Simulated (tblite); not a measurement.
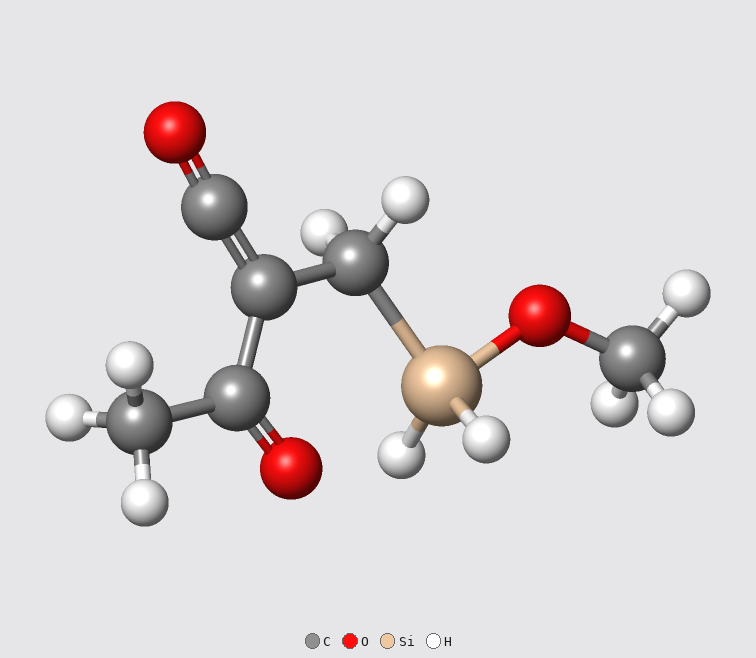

Figure made from data computed with tblite.

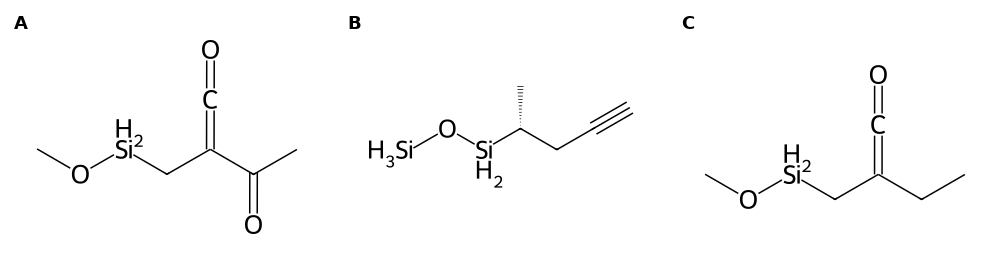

The first picture shows one of the molecules drawn in the second. Which?

Answer. A, `CO[SiH2]CC(=C=O)C(C)=O`.

Cost: 3 timed runs behind this (inputs of 20 to 21 atoms) needed 1.6 s of wall time each, on one thread of Arm Neoverse N1. The hosts were shared with other jobs.
